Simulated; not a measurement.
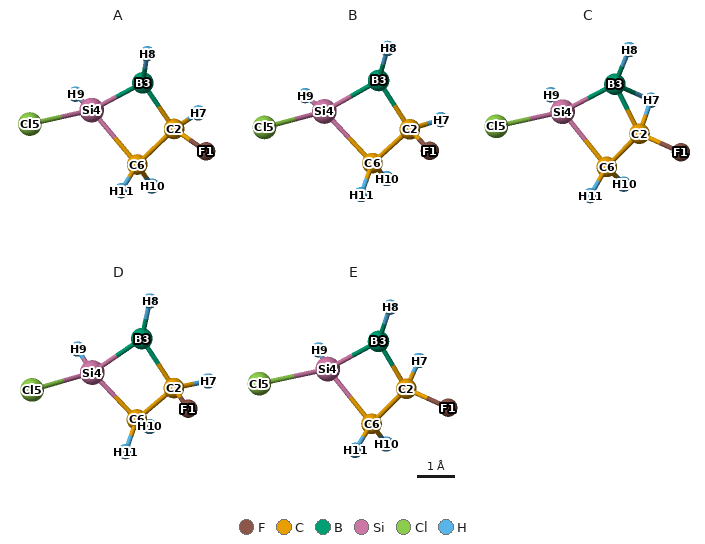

5 geometries from one relaxation of C$_{2}$H$_{5}$BClFSi (coarse preliminary run), in shuffled order. The picture is a ball-and-stick view, seen at a tilt.

The start comes from a force field.

All numbers below come from RKS PBE-D4/def2-SVP. (force threshold 0.03 eV/Å; at most 200 steps)

Question: Put them in the order of the run, from the start to the converged end.

Answer: D, B, A, E, C. They are steps 0, 3, 5, 10, 20, at +21.1 kcal/mol, +6.77 kcal/mol, +4.68 kcal/mol, +1.18 kcal/mol relative to the last. H7 moves most after the best rigid fit: 0.99 Å. Largest moves by element: H 0.99 Å, F 0.81 Å, Cl 0.46 Å, C 0.21 Å, B 0.18 Å, Si 0.12 Å. Near-neighbour distances that change, for instance: B3–H7 2.321 → 1.492 Å, Si4–C6 1.768 → 1.935 Å, C2–H7 1.140 → 1.248 Å, C2–B3 1.630 → 1.529 Å. Bond angles that change, for instance: B3–C2–H7 112.6° → 64.1°, F1–C2–B3 110.7° → 129.3°, Si4–C6–H10 109.9° → 122.5°. After 17 accepted moves (20 points after the start) the energy has fallen by 21.1 kcal/mol. Largest force component: 3.4 eV/Å at the start, 0.0046 eV/Å at the end. The line search rejected the trial steps at points 7, 11, 15 of the run, counted from 0.

The run behind this (11 atoms in its input) took 37 s on 4 threads of Arm Neoverse V1. The command was `dft run in.yaml --threads 4 --pin off --events-out ev --progress --plain --max-ram 10444MiB`. The host was shared, so the time is rough. The program was a development build.
